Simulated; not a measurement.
**H2O···C2H4: density, localisation and related maps**

The calculation's input:

```
crystal:
  periodic: [false, false, false]
  atoms:
    - {symbol: O, position_ang: [-0.329359, -0.115853, -2.270383]}
    - {symbol: H, position_ang: [0.525655, -0.395492, -2.603511]}
    - {symbol: H, position_ang: [-0.216587, -0.059338, -1.314682]}
    - {symbol: C, position_ang: [-0.177962, -0.482784, 1.698886]}
    - {symbol: C, position_ang: [0.188561, 0.785385, 1.581254]}
    - {symbol: H, position_ang: [-1.221417, -0.778625, 1.678636]}
    - {symbol: H, position_ang: [0.550745, -1.276475, 1.824892]}
    - {symbol: H, position_ang: [1.232061, 1.080889, 1.606204]}
    - {symbol: H, position_ang: [-0.539814, 1.580019, 1.459862]}
basis:
  gaussian: {orbitals: "def2-TZVPPD.json"}
hamiltonian: {xc: pbe0, dispersion: d4}
output: {orbitals: {seedname: orbitals}}
```

Launched as:

```sh
dft run in.yaml --threads 2 --pin off --events-out ev --progress --plain --max-ram 5222MiB
```

Geometry: rigid move from PBE0-D4/def2-TZVP.

These are results of RKS PBE0-D4/def2-TZVPPD, not measurements.

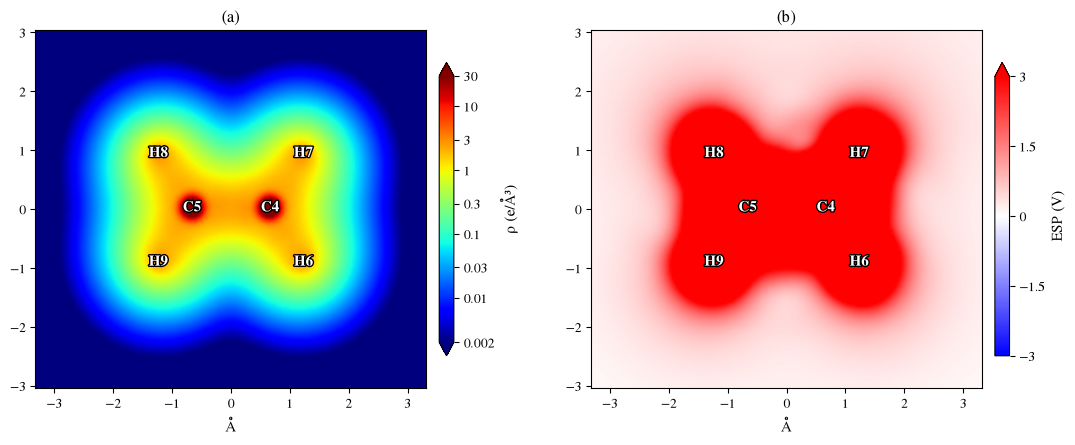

Figure 1. (a) electron density; (b) molecular electrostatic potential on the plane of atoms C5, C4 and H6.

> Read the bonding off the picture.

Atoms in the plane: C and H.
C–C (1.33 Å): the density is about 2.4 e/Å³ at the midpoint.
C–H (1.08 Å): ρ at the midpoint is about 2.1 e/Å³.
The potential has no marked negative region in this plane.

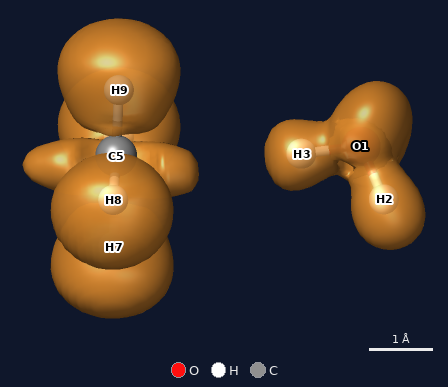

Figure 2. Isosurface of the electron localisation function at 0.75 (orange), seen from one side. Only the valence region is drawn (cores and ρ < 0.01 e/Å³ removed).

> What do the ELF domains correspond to?

At this value the surface marks out one region between bonded C–C atoms (shared pairs), four regions around hydrogen nuclei and one joined region spread over several atoms (H, O), in which their bonds and any lone pairs are merged. Along the contacts the grid gives the following. C4···H3 (3.04 Å): the ELF dips to about 0 between them; a non-bonded, intermolecular contact. C–C (1.33 Å): the ELF peaks at about 0.95 between the atoms: a short, multiple covalent bond.

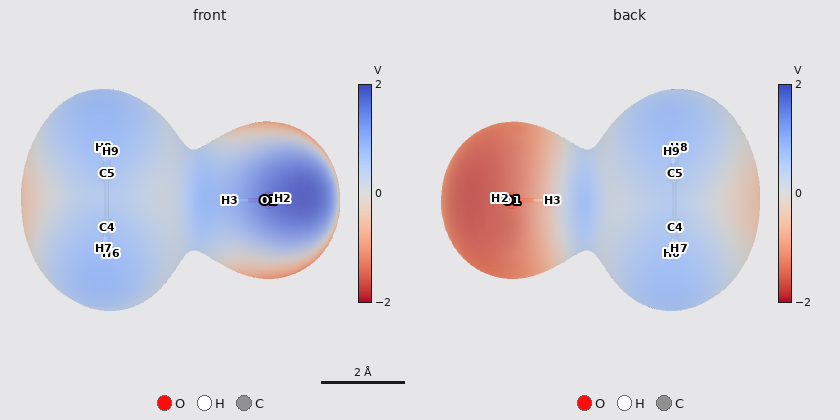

Figure 3. The molecular electrostatic potential painted on the density surface at 0.001 e/bohr³, seen from the front and from behind; red is negative and blue positive.

> Where is the surface potential most negative and most positive?

The most negative region (about −1.5 V) lies over O1, the most positive (about +1.7 V) over H2. O1 is a likely acceptor of a hydrogen bond.

Run time: the PBE0-D4/def2-TZVPPD run behind this (9 atoms in its input) needed 1.9 s of wall time on 2 threads of Arm Neoverse V2. The host was shared with other jobs. The program was a development build.
